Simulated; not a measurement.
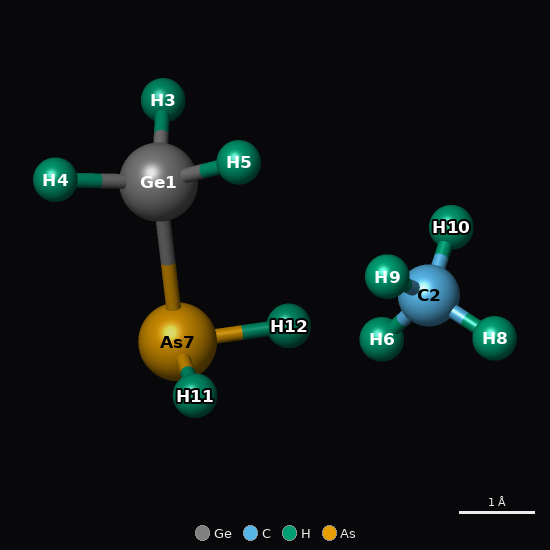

The atoms are numbered. The computed structure is the end point of a PBE0-D4/def2-TZVP optimisation. No frequency run is at hand to confirm it as a minimum.

What are the angles H3–Ge1–As7, H4–Ge1–As7, H5–Ge1–As7, Ge1–As7–H11, Ge1–As7–H12?

```tsv
angle	degrees
H3–Ge1–As7	108.1
H4–Ge1–As7	108.1
H5–Ge1–As7	113.1
Ge1–As7–H11	92.4
Ge1–As7–H12	92.4
```

Time and hardware: a run of the PBE0-D4/def2-TZVP calculation behind this (12 atoms in its input) took 44 s of wall time on 8 threads of Arm Neoverse V2. The host was shared with other jobs. The program was a development build.
